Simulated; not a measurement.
# 1T-IrSSe bilayer (AA) in a perpendicular field

Aim: how the 1T-IrSSe bilayer (AA) screens a field along its normal, and what the field does to its bands. A positive field points along +c.

Main program and level: unnamed code; plane-wave DFT, PBE-D4, built-in PAW.

**1. The structure**

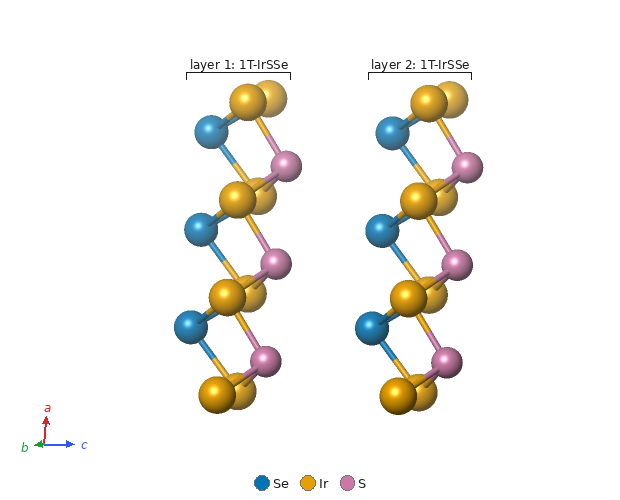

The cell as given, from the side, with the c axis across the page (selenium blue, iridium orange, sulfur pink). 3×1×1 cells are drawn. Some periodic images of atoms are drawn too.

The cell holds 6 atoms: 2 Se, 2 Ir and 2 S. Its edges and angles: a = 3.456 Å, b = 3.456 Å, c = 47.967 Å, α = 90.0°, β = 90.0°, γ = 120.0°. Regions: layer 1: 1T-IrSSe, 3 atoms (1 Se, 1 Ir and 1 S); layer 2: 1T-IrSSe, 3 atoms (1 Se, 1 Ir and 1 S). Vacuum lies along c.

**2. Relaxation**

The starting cell is a guess, so the in-plane lattice and the atoms are relaxed first, with the slab cut off from its images along the normal.

input.yaml reads:

```yaml
crystal:
  lattice:
    - [3.455957, 0.0, 0.0]
    - [-1.7279785, 2.9929465564, 0.0]
    - [0.0, 0.0, 47.9669133971]
  atoms:
    - { symbol: Se, position: [0.6666666667, 0.3333333333, 0.4117421489] }
    - { symbol: Ir, position: [0.0, 0.0, 0.4427618793], spin: 1.0 }
    - { symbol: S, position: [0.3333333333, 0.6666666667, 0.4682072518] }
    - { symbol: Se, position: [0.6666666667, 0.3333333333, 0.5317927482] }
    - { symbol: Ir, position: [0.0, 0.0, 0.5628124786], spin: -1.0 }
    - { symbol: S, position: [0.3333333333, 0.6666666667, 0.5882578511] }
  periodic: [true, true, false]
magnetization:
  spin_polarized: true
kpoints:
  mp_grid: { grid: [12, 12, 1] }
hamiltonian:
  xc: pbe
  dispersion: d4
scf:
  occupations: { method: fermi_dirac, width: 0.05 }
  convergence: { dr2_threshold: 1.0e-09 }
relax:
  f_tol: 0.004
  max_steps: 90
  cell: {}
output:
  write_potential: true
  write_density: true
  volumetric_format: npy
```

Launch:

```console
$ dft run input.yaml --threads 4 --pin off --max-ram 12288MiB --backend cpu --events-out ev --progress --plain --runs-dir out
```

Numbers of over 12 decimals in the logs are rounded to 6 here.

Log:

```text
Warning: relax.cell: scf.convergence.dr2_threshold = 1e-9 eV is looser than the 1.75939204981e-10 eV advised for a relaxation that steers and ends on the stress (1e-10 eV for each atom of the cell: 6, times the square of relax.cell.stress_2d_tol = 0.05 N/m over 18.5 Å (the atoms' height at the walk's start and 5 Å past either face), 2.708e-2 GPa, over a crystal's default 0.05). What an SCF threshold leaves in a stress goes as its square root, and in the free energy as the threshold itself, and one threshold admits the most on a small cell: [figures from the program's tests cut] Set scf.convergence.dr2_threshold to 1.75939204981e-10 eV or tighter. [rest of the remark cut]
Engine: dft, x86_64-unknown-linux-gnu
Pseudopotentials: kind: paw
Pseudopotential: Se, paw, valence charge 16, recommended cutoff 420 eV (normal), Se.paw
Pseudopotential: Ir, paw, valence charge 17, recommended cutoff 420 eV (normal), Ir.paw
Pseudopotential: S, paw, valence charge 6, recommended cutoff 420 eV (normal), S.paw
Functional definition: PBE
  parameter kappa = 0.804
  parameter beta = 0.066725
  exchange = pbe_x(kappa = kappa, mu = beta*pi^2/3)
  correlation = pbe_c(beta = beta)
Crystal: 6 atoms, lattice volume = 496.146 Å³
Basis set: ecut = 420 eV, 9659 PW (Γ), exchange–correlation on 48×48×648 points (8 copies of the dense FFT grid, shifted against one another)
Bands: 48, of which v1, the nominal top of the filled ones, is band 39 counted from 1 (38 counted from 0)
Symmetry: 6 space group operations
Space group: P3m1 (ITA 156), of the structure as read, at distance tolerance 7.9e-5 Å
Magnetic group: BNS 156.49 (UNI 1279), of the structure as read, at distance tolerance 7.9e-5 Å
k-points: 19 of 144 (time reversal used)
Non-local potential: Se, projectors of the file, l = 0: 2, l = 1: 2, l = 2: 3, l = 3: 1
Non-local potential: Ir, projectors of the file, l = 0: 3, l = 1: 2, l = 2: 2, l = 3: 1
Non-local potential: S, projectors of the file, l = 0: 2, l = 1: 2, l = 2: 2
PAW form: soft (Blöchl's): semilocal exchange-correlation on the pseudo side does not see the compensation charge
PAW one-centre angular grid: Se, 590 points (default); XC on 64 Gauss nodes
PAW one-centre angular grid: Ir, 590 points (default); XC on 64 Gauss nodes
PAW one-centre angular grid: S, 110 points (default); XC on 64 Gauss nodes
Initial density: superposition of atomic densities (neutral atoms: chi_scale 0, normalization atom)
Starting moments: Σ|m| = 2 μB on 2 of 6 sites
Starting magnetic order: compensated ferrimagnet; no operation exchanges its spin sublattices
Initial wavefunctions: pseudopotential atomic-orbital guess
Functional: x = pbe(κ = 0.804, μ = 0.219515), c = pbe(β = 0.066725)
iter 1 solved again at ethr=2.09e-3 eV; its pass at ethr=3.10e-3 eV (dr2=1.63e0 eV) is discarded
SCF iter   1: F=—  HF=-36615.715197 eV  |F-HF|=—  |Δ(HF+E_count)|=         —  Δρ=1.20e-2 (↑1.18e-2 ↓1.20e-2)  dr2=1.64e0  dr2_m=7.41e-2  M=-0.078 μB ∫|m|=1.628 μB  β_m=0.30  ethr=2.09e-3  ⟨swp⟩=2.3  Hψ=14012  notcnv=0
Mixer restart at iter 1: flushing history
preconditioner: auto → LDOS  [metal: Δε(μ)=0.004 eV  Ē_g=9.330 eV  σ=0.050 eV  W_gap=0.02  n_scr=30 (ndim 8)  ℏωp=10.8 eV  f_vac=0.746  D(μ)=4.97/eV (n_scr^D=20)]
spin=Collinear: LDOS preconditioning applied to the charge; magnetization (m = ρ↑ − ρ↓) channel mixes plain (no charge-response kernel on spin).
SCF iter   2: F=—  HF=-36615.986934 eV  |F-HF|=—  |Δ(HF+E_count)|=   2.72e-1  Δρ=8.65e-3 (↑8.50e-3 ↓8.65e-3)  dr2=8.16e-1  dr2_m=5.32e-2  M=-0.102 μB ∫|m|=1.547 μB  β_m=0.61  ethr=2.09e-3  ⟨swp⟩=3.1  Hψ=2860  notcnv=0  defer=34
SCF iter   3: F=—  HF=-36616.444522 eV  |F-HF|=—  |Δ(HF+E_count)|=   4.58e-1  Δρ=2.37e-3 (↑2.28e-3 ↓2.37e-3)  dr2=4.93e-2  dr2_m=2.12e-2  M=-0.166 μB ∫|m|=1.184 μB  β_m=0.81  ethr=1.05e-3  ⟨swp⟩=4.1  Hψ=3811  notcnv=0  defer=70
SCF iter   4: F=—  HF=-36616.547456 eV  |F-HF|=—  |Δ(HF+E_count)|=         —  Δρ=3.19e-3 (↑3.19e-3 ↓3.18e-3)  dr2=1.31e-2  dr2_m=4.52e-2  M=-0.102 μB ∫|m|=0.461 μB  β_m=0.81  ethr=6.32e-5  ⟨swp⟩=3.2  Hψ=4091  notcnv=0  defer=152
SCF iter   5: F=—  HF=-36616.543210 eV  |F-HF|=—  |Δ(HF+E_count)|=   4.25e-3  Δρ=1.39e-3 (↑1.39e-3 ↓1.37e-3)  dr2=2.40e-3  dr2_m=8.40e-3  M=-0.068 μB ∫|m|=0.264 μB  β_m=0.90  ethr=1.67e-5  ⟨swp⟩=2.7  Hψ=3825  notcnv=0  defer=152
SCF iter   6: F=—  HF=-36616.544173 eV  |F-HF|=—  |Δ(HF+E_count)|=   9.63e-4  Δρ=4.96e-4 (↑4.96e-4 ↓4.36e-4)  dr2=4.13e-3  dr2_m=6.44e-4  M=-0.031 μB ∫|m|=0.089 μB  β_m=0.85  ethr=3.08e-6  ⟨swp⟩=3.3  Hψ=4374  notcnv=0  defer=152
SCF iter   7: F=—  HF=-36616.543365 eV  |F-HF|=—  |Δ(HF+E_count)|=   8.08e-4  Δρ=1.73e-4 (↑1.73e-4 ↓1.63e-4)  dr2=1.70e-4  dr2_m=1.17e-4  M=-0.018 μB ∫|m|=0.041 μB  β_m=0.92  ethr=3.08e-6  ⟨swp⟩=2.8  Hψ=3761  notcnv=0  defer=152
SCF iter   8: F=—  HF=-36616.543371 eV  |F-HF|=—  |Δ(HF+E_count)|=   5.87e-6  Δρ=7.46e-5 (↑7.46e-5 ↓7.10e-5)  dr2=8.77e-5  dr2_m=1.43e-5  M=-0.006 μB ∫|m|=0.012 μB  β_m=0.83  ethr=2.18e-7  ⟨swp⟩=3.6  Hψ=4296  notcnv=0  defer=152
SCF iter   9: F=—  HF=-36616.543355 eV  |F-HF|=—  |Δ(HF+E_count)|=   1.65e-5  Δρ=2.11e-5 (↑1.98e-5 ↓2.11e-5)  dr2=3.69e-6  dr2_m=1.43e-6  M=-0.003 μB ∫|m|=0.004 μB  β_m=0.91  ethr=1.12e-7  ⟨swp⟩=2.8  Hψ=3682  notcnv=0  defer=152
SCF iter  10: F=—  HF=-36616.543357 eV  |F-HF|=—  |Δ(HF+E_count)|=   2.78e-6  Δρ=7.07e-6 (↑7.07e-6 ↓6.92e-6)  dr2=7.70e-7  dr2_m=1.37e-7  M=-0.001 μB ∫|m|=0.001 μB  β_m=0.82  ethr=4.73e-9  ⟨swp⟩=3.7  Hψ=4463  notcnv=0  defer=152
SCF iter  11: F=—  HF=-36616.543358 eV  |F-HF|=—  |Δ(HF+E_count)|=   1.16e-7  Δρ=2.66e-6 (↑2.23e-6 ↓2.66e-6)  dr2=5.61e-8  dr2_m=2.05e-8  M=-0.000 μB ∫|m|=0.000 μB  β_m=0.85  ethr=9.87e-10  ⟨swp⟩=2.7  Hψ=3591  notcnv=0  defer=152
SCF iter  12: F=—  HF=-36616.543358 eV  |F-HF|=—  |Δ(HF+E_count)|=   1.43e-7  Δρ=1.14e-6 (↑9.36e-7 ↓1.14e-6)  dr2=3.22e-9  dr2_m=4.40e-9  M=-0.000 μB ∫|m|=0.000 μB  β_m=0.93  ethr=7.19e-11  ⟨swp⟩=3.6  Hψ=4299  notcnv=0  defer=152
SCF iter  13: F=—  HF=-36616.543358 eV  |F-HF|=—  |Δ(HF+E_count)|=   3.11e-8  Δρ=3.76e-7 (↑3.76e-7 ↓3.25e-7)  dr2=1.36e-9  dr2_m=3.77e-10  M=-0.000 μB ∫|m|=0.000 μB  β_m=0.88  ethr=4.13e-12  ⟨swp⟩=3.4  Hψ=4210  notcnv=0  defer=152
SCF iter  14: F=-36616.543358 eV  HF=-36616.543358 eV  |F-HF|=3.67e-9  |Δ(HF+E_count)|=  5.82e-10  Δρ=1.19e-7 (↑1.19e-7 ↓1.02e-7)  dr2=3.71e-10  dr2_m=1.24e-11  M=-0.000 μB ∫|m|=0.000 μB  ethr=1.28e-12  ⟨swp⟩=8.5  Hψ=13996  notcnv=0
[...]
SCF iter   3: F=—  HF=-36616.925582 eV  |F-HF|=—  |Δ(HF+E_count)|=   2.24e-3  Δρ=2.68e-5 (↑2.68e-5 ↓2.68e-5)  dr2=8.37e-7  dr2_m=8.53e-13  M=-0.000 μB ∫|m|=0.000 μB  β_m=0.78  ethr=4.36e-9  ⟨swp⟩=3.4  Hψ=4019  notcnv=0  defer=4
SCF iter   4: F=—  HF=-36616.926401 eV  |F-HF|=—  |Δ(HF+E_count)|=   8.19e-4  Δρ=1.36e-6 (↑1.36e-6 ↓1.36e-6)  dr2=1.90e-8  dr2_m=9.67e-13  M=0.000 μB ∫|m|=0.000 μB  β_m=0.71  ethr=1.07e-9  ⟨swp⟩=3.8  Hψ=4056  notcnv=0  defer=30
SCF iter   5: F=—  HF=-36616.926500 eV  |F-HF|=—  |Δ(HF+E_count)|=   9.88e-5  Δρ=3.45e-7 (↑3.43e-7 ↓3.45e-7)  dr2=1.67e-8  dr2_m=1.62e-13  M=0.000 μB ∫|m|=0.000 μB  β_m=0.76  ethr=2.43e-11  ⟨swp⟩=4.6  Hψ=5012  notcnv=0  defer=52
SCF iter   6: F=—  HF=-36616.926500 eV  |F-HF|=—  |Δ(HF+E_count)|=   2.71e-8  Δρ=1.54e-7 (↑1.54e-7 ↓1.54e-7)  dr2=3.20e-9  dr2_m=1.84e-14  M=0.000 μB ∫|m|=0.000 μB  β_m=0.88  ethr=2.15e-11  ⟨swp⟩=2.2  Hψ=2514  notcnv=0  defer=52
iter 7 met the thresholds in force, and the SCF goes on: an eigenvalue changes by 0.80 meV, over its tolerance of 0.05 meV (output.eigenvalues, Limitations)
SCF iter   7: F=-36616.926500 eV  HF=-36616.926500 eV  |F-HF|=1.12e-8  |Δ(HF+E_count)|=   3.00e-8  Δρ=4.60e-8 (↑4.60e-8 ↓4.48e-8)  dr2=1.47e-10  dr2_m=1.66e-14  M=0.000 μB ∫|m|=0.000 μB  β_m=0.91  ethr=1.28e-12  ⟨swp⟩=20.3  Hψ=15146  notcnv=0
iter 8 met the thresholds in force, and the SCF goes on: an eigenvalue changes by 2.72 meV, over its tolerance of 0.05 meV (output.eigenvalues, Limitations)
SCF iter   8: F=-36616.926500 eV  HF=-36616.926500 eV  |F-HF|=6.91e-10  |Δ(HF+E_count)|=   9.95e-9  Δρ=1.23e-8 (↑1.21e-8 ↓1.23e-8)  dr2=1.27e-11  dr2_m=6.38e-16  M=0.000 μB ∫|m|=0.000 μB  β_m=1.00  ethr=1.00e-12  ⟨swp⟩=9.0  Hψ=10622  notcnv=0
Mixer restart at iter 8: flushing history
SCF iter   9: F=-36616.926500 eV  HF=-36616.926500 eV  |F-HF|=8.64e-9  |Δ(HF+E_count)|=   1.20e-9  Δρ=1.07e-7 (↑1.07e-7 ↓1.07e-7)  dr2=8.76e-9  dr2_m=6.74e-17  M=0.000 μB ∫|m|=0.000 μB  β_m=1.00  ethr=1.00e-12  ⟨swp⟩=1.9  Hψ=1938  notcnv=0  κ⁻¹=1.0e0(r=1)
SCF iter  10: F=-36616.926500 eV  HF=-36616.926500 eV  |F-HF|=3.35e-10  |Δ(HF+E_count)|=  4.37e-11  Δρ=1.85e-8 (↑1.84e-8 ↓1.85e-8)  dr2=1.07e-10  dr2_m=7.01e-17  M=0.000 μB ∫|m|=0.000 μB  β_m=1.00  ethr=1.00e-12  ⟨swp⟩=1.2  Hψ=1830  notcnv=0  κ⁻¹=2.9e-3(r=2)
SCF iter  11: F=-36616.926500 eV  HF=-36616.926500 eV  |F-HF|=2.18e-11  |Δ(HF+E_count)|=  1.46e-11  Δρ=1.64e-8 (↑1.64e-8 ↓1.64e-8)  dr2=4.59e-11  dr2_m=5.55e-17  M=0.000 μB ∫|m|=0.000 μB  ethr=1.00e-12  ⟨swp⟩=8.9  Hψ=9882  notcnv=0
the starting moments were not kept: the SCF closed with an absolute magnetisation of 2.5e-8 μB, where they sum to 2 μB in size (2 sites). That is at most 0.1 of that sum. Measured as dr2_m measures the in/out step, that magnetisation stands 5.8e-17 eV from none, at or under the dr2_threshold of 1.0e-9 eV: it is no larger than a step whose dr2_m would equal this threshold.
SCF 8 converged in 11 iterations: F = -36616.926500 eV  dr2 = 4.59e-11
relax step   8: F+E_penalty+E_count = -36616.92650013 eV  Δ(F+E_penalty+E_count) = -1.312e-3 eV  max|allowed force component| = 7.895e-4 eV/Å  Δτ_max = 0.0000 Å  P = -0.001 N/m  Ω = 532.631 Å³  fix = [c, alpha, beta]  reactions: c -0.000 N/m  stress off target by 6.31e-4 N/m on what of the cell is left free  SCF on the basis re-selected at this cell (its energy is not comparable with the rows above)  (11 SCF iters)
basis re-selected at this cell: Δ(F+E_penalty+E_count) = -1.312e-3 eV, ΔP = -0.001 N/m vs the last step (what re-selecting the basis moved, of the pressure what is left beyond the Pulay correction that the steps carried, after the strain that the cell walked since its last selection, with what the two solves' SCF thresholds leave and, on support functions, any second-order correction that the steps lacked; it is no m [...]
WARN: The output density's exchange-correlation potential varies sharply where the density is thin. Do not read a vacuum level from v_tot or v_xc, or from such a field of the output density. On a cell that repeats whose density bears no net charge and no dipole along the vacuum's axis use v_es (v_loc + v_h of the components); under efield.dipole_correction with no amplitude use v_es + v_field, which holds any externa [...]
SCF converged after 11 iterations
an eigenvalue changed by more than its tolerance at an iteration that met the thresholds in force, so the SCF went on 2 times, its first undamped step at iteration 8: the last check found none over its tolerance
Magnetization: 0.0000 μB (39.0000 up, 39.0000 down)
Absolute magnetization: 0.0000 μB (∫|ρ↑−ρ↓|, with the PAW one-centre terms)
Spin contamination: 0.0000 ħ² per cell (⟨S²⟩ above its minimum at these occupations)
Per-site moments (μB) at R_I (Å): [(-9.24996206889845e-10, 1.034663), (-2.6856927016141066e-9, 0.968643), (-7.34471776745765e-10, 0.968643), (3.5539407540062413e-9, 1.038750), (5.886330776912568e-9, 0.965751), (2.517344338417752e-9, 0.965751)]
Free energy (F): -36616.926500 eV
Harris-Foulkes:  -36616.926500 eV  (|F-HF|=2.18e-11)
Internal energy: -36616.888326 eV  (E = F + TS)
E sigma→0 (E₀):  -36616.907413 eV
Entropy (-TS):   -0.038174 eV (-6.362 meV/atom)
Fermi energy:    -5.408781 eV
--- Per-component energies (eV) ---
  E_band       = -2544.996602
  E_kinetic    = 1698.949846
  E_local      = -452265.884766  (includes V_loc(G=0)·N_el)
  E_nonlocal   = -985.907050
  E_hartree    = 225009.026184
  E_xc         = -938.035802
  E_vxc        = -970.807438  (∫ρ·V_xc dr)
  E_paw        = -23472.110403  (= ΣΔE_a)
  E_vpaw       = -39.400258  (= ΣTr[D̂ρ^β])
  E_aug_tail   = -0.001040  (compensation charges beyond the density's cutoff)
  E_ewald      = 214339.688647
  E_disp       = -2.613942  (pairwise vdW)
  E_smearing   = -0.038174  (= −TS)
  E_closure    = -0.000000  (closes the sum)
  Σ components = -36616.926500   (vs F -36616.926500, Δ=0.00e0)
--- Forces (eV/Å), atoms counted from 1 ---
  atom   1  Se    -0.00000000     0.00000000     0.00007332
  atom   2  Ir     0.00000000    -0.00000000     0.00023194
  atom   3  S     -0.00000000     0.00000000     0.00006458
  atom   4  Se     0.00000000     0.00000000     0.00004668
  atom   5  Ir     0.00000000     0.00000000     0.00037334
  atom   6  S      0.00000000    -0.00000000    -0.00078939
  max |Σ_I F_I| component: 4.90e-7 eV/Å
--- 2D stress c σ (N/m, compression-positive) ---
       -0.000631       0.000000       0.000000
       -0.000000      -0.000631       0.000000
        0.000000       0.000000      -0.000000
  P = ½ c Tr σ = -0.0006 N/m
--- Band table (eV; the first three rows and the last of 38) ---
  k-point 0 ↑: bands = [... 35 lower, -6.0263, -5.8153, -5.7171, -5.7171, -5.0415, -2.2534, -2.2534, -1.6661, ... 5 higher]
  k-point 1 ↑: bands = [... 35 lower, -5.9602, -5.8997, -5.6157, -5.3342, -4.6851, -2.7135, -2.4093, -2.1831, ... 5 higher]
  k-point 2 ↑: bands = [... 35 lower, -5.9941, -5.7406, -5.4586, -5.2046, -4.6320, -3.1141, -2.9373, -2.6835, ... 5 higher]
  k-point 18 ↓: bands = [... 35 lower, -6.9488, -6.2631, -5.9401, -5.7499, -5.3815, -3.6796, -3.0510, -2.9673, ... 5 higher]
  the weakly bound empty levels are not read free of the cell's end (no_gap_told)
--- Relaxed structure (7 steps of the walk, 7 accepted, 1 SCFs on fresh bases) ---
  F+E_penalty+E_count = -36616.92650013 eV   max|allowed force component| = 7.895e-4 eV/Å   (the final SCF, on the basis selected at the relaxed cell)
  cell:  # Å, volume = 532.6313 Å³
    - [3.580776, 0, 0]
    - [-1.790388, 3.101043, 0]
    - [0, 0, 47.9669133971]
  atoms:
    - { symbol: Se, position: [0.666667, 0.333333, 0.422716] }
    - { symbol: Ir, position: [9.826946060896277e-18, 0, 0.452328] }
    - { symbol: S, position: [0.333333, 0.666667, 0.475544] }
    - { symbol: Se, position: [0.666667, 0.333333, 0.524043] }
    - { symbol: Ir, position: [-9.034566759629431e-18, 0, 0.554018] }
    - { symbol: S, position: [0.333333, 0.666667, 0.576925] }
```

It took 3.3 min on 4 threads of Intel Xeon Platinum 8488C (Sapphire Rapids), shared host; peak memory 1.4 GiB.

Relaxation path:

```
step  energy less that of the first step (eV)  largest force component (eV/Å)  volume (Å³)
   1                                   0.0000                          0.8308       496.15
   2                                  -0.2395                          0.3886       520.57
   3                                  -0.3450                          0.1626       527.09
   4                                  -0.3686                          0.3375       529.71
   5                                  -0.3812                          0.0930       532.48
   6                                  -0.3818                          0.0161       532.66
   7                                  -0.3818                          0.0005       532.63
  8*                                  -0.3831                          0.0008       532.63
```

Relaxation steps marked * repeat the geometry before them on a plane-wave basis chosen anew for their cell, so energy and pressure can jump there.

Forces are held to the 6 operations that the run works with; a distortion that breaks them can't arise in this run.

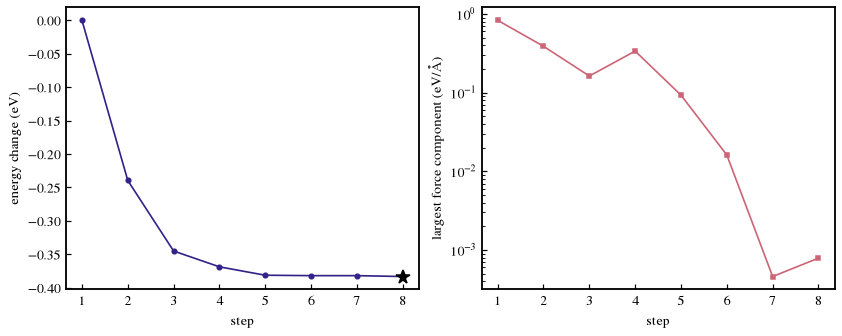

Energy and largest force along the relaxation. Stars mark steps on a basis chosen anew.

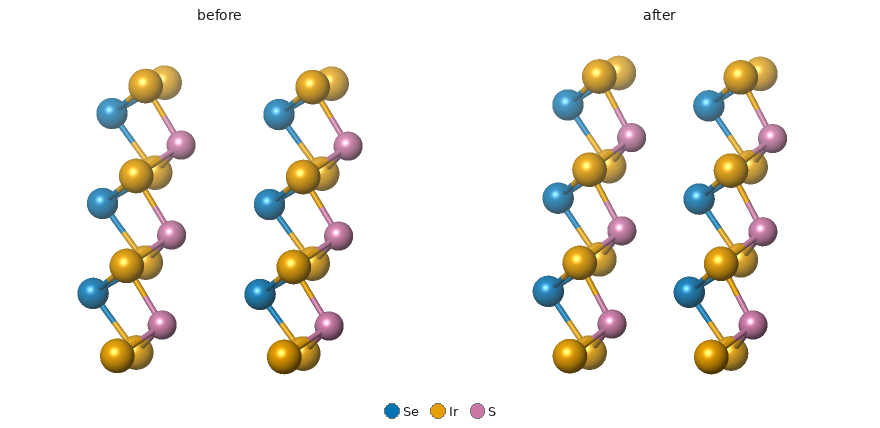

The structure before and after the relaxation, drawn at the same scale.

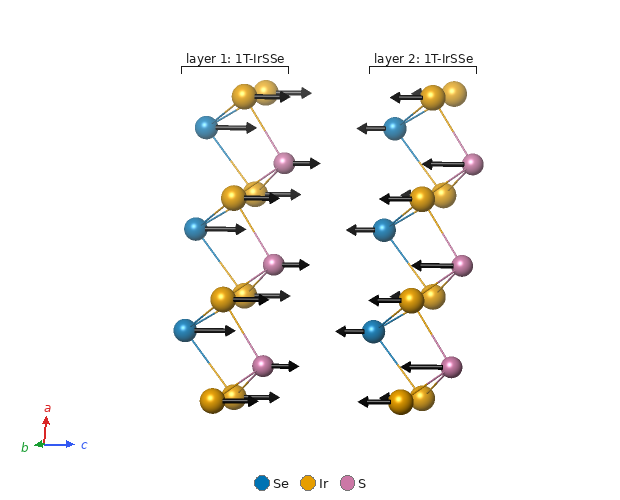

Displacements in the relaxation, exaggerated, measured against the changing cell; the longest in the cell stands for 0.54 Å. 3×1×1 cells are drawn. Some periodic images of atoms are drawn too.

```
cell as run  before  after  change
      a (Å)   3.456  3.581  +3.6 %
      b (Å)   3.456  3.581  +3.6 %
```

The atoms that moved most (Å, along periodic axes as changes of fractional coordinates times the final cell, across vacuum about the mean position):

```
atom     dx     dy      dz  length
  S6  0.000  0.000  -0.544   0.544
 Se1  0.000  0.000   0.526   0.526
 Ir2  0.000  0.000   0.459   0.459
 Ir5  0.000  0.000  -0.422   0.422
 Se4  0.000  0.000  -0.372   0.372
  S3  0.000  0.000   0.352   0.352
```

The relaxed structure:

```xyz
6
Lattice="3.5808 0.0000 0.0000 -1.7904 3.1010 0.0000 0.0000 0.0000 47.9669" Properties=species:S:1:pos:R:3
Se    1.7904    1.0337   20.2764
Ir    0.0000    0.0000   21.6968
S     0.0000    2.0674   22.8104
Se    1.7904    1.0337   25.1367
Ir    0.0000    0.0000   26.5745
S     0.0000    2.0674   27.6733
```

This step gave:

- energy at zero smearing: -36616.9074 eV

The lattice constant a goes from 3.456 to 3.581 Å.

[end of part 1 of 3]

[Logs are printed without paths, hosts, clocks, repeated set-up lines and the standing remarks that a program may print on its own settings, such as how far it seeks lower states.]

[Hosts, paths, dates, database ids (printed as entryN), source tags and the programs' standing remarks are cut or masked in the printed files.]

[Maps of the electrostatic potential energy from the program leave out the sawtooth potential of an applied field or a dipole correction, so their vacuum need not be flat; planar profiles and work functions include it.]
